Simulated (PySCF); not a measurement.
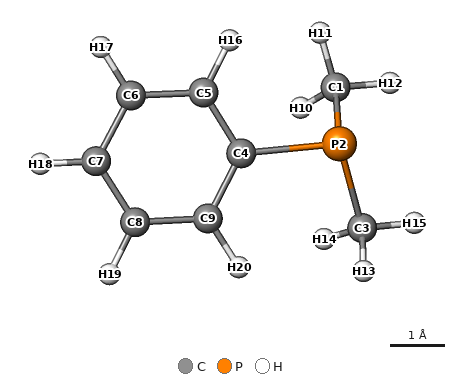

Starting structure of C8H11P. The picture is a ball-and-stick view, seen at a tilt.

The start comes from GFN2-xTB. Its atoms were then displaced at random by about 0.01 Å.

Method: PySCF, PBE0-D3(BJ)/def2-SVP geometry optimisation, gas phase.

```xyz
20

C    -2.0680    1.3203    0.4813
P    -1.4396    0.4661   -1.0263
C    -2.2760   -1.1613   -0.7182
C     0.2923    0.1358   -0.4026
C     1.0562    1.2222   -0.0924
C     2.3548    1.0593    0.3500
C     2.8992   -0.2230    0.4567
C     2.1290   -1.3084    0.1079
C     0.8079   -1.1344   -0.2989
H    -1.8676    0.7835    1.3944
H    -1.6609    2.3363    0.5553
H    -3.1607    1.4527    0.3750
H    -1.9803   -1.8694   -1.4757
H    -2.0402   -1.5358    0.2917
H    -3.3354   -1.0212   -0.7981
H     0.6536    2.2409   -0.1713
H     2.9639    1.9257    0.6035
H     3.8961   -0.3559    0.8023
H     2.5228   -2.3190    0.1829
H     0.2017   -1.9991   -0.5875
```

> Where does the relaxation end?

The largest move after the best rigid fit is that of H20, 0.38 Å. Largest moves by element: H 0.38 Å, C 0.20 Å, P 0.13 Å. Near-neighbour distances that change, for instance: C4–C5 1.364 → 1.404 Å, P2–C4 1.870 → 1.841 Å, C7–H18 1.063 → 1.093 Å, C3–H15 1.072 → 1.101 Å. Among the angles between lasting bonds that change: C1–P2–C3 96.7° → 99.4°, P2–C3–H14 110.7° → 113.4°, H11–C1–H12 105.2° → 107.8°. After 11 geometry steps the energy has fallen by 0.163 eV. The run took 3.7 min on 1 thread of Arm Neoverse V1 (shared host).

Final geometry:

```xyz
20

C    -2.1462    1.2422    0.6533
P    -1.4609    0.5470   -0.9231
C    -2.2513   -1.1193   -0.8872
C     0.2540    0.1798   -0.3638
C     1.1292    1.2691   -0.2272
C     2.4483    1.0830    0.1746
C     2.9282   -0.2032    0.4255
C     2.0769   -1.2947    0.2742
C     0.7497   -1.1054   -0.1135
H    -2.0246    0.5516    1.5025
H    -1.6318    2.1856    0.8880
H    -3.2151    1.4669    0.5152
H    -1.8428   -1.7482   -1.6922
H    -2.1319   -1.6388    0.0772
H    -3.3261   -0.9888   -1.0840
H     0.7704    2.2798   -0.4469
H     3.1106    1.9457    0.2816
H     3.9663   -0.3532    0.7315
H     2.4454   -2.3064    0.4625
H     0.1006   -1.9772   -0.2182
```

After the run, drawn alike:

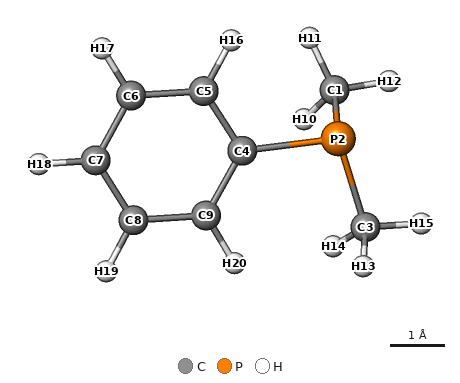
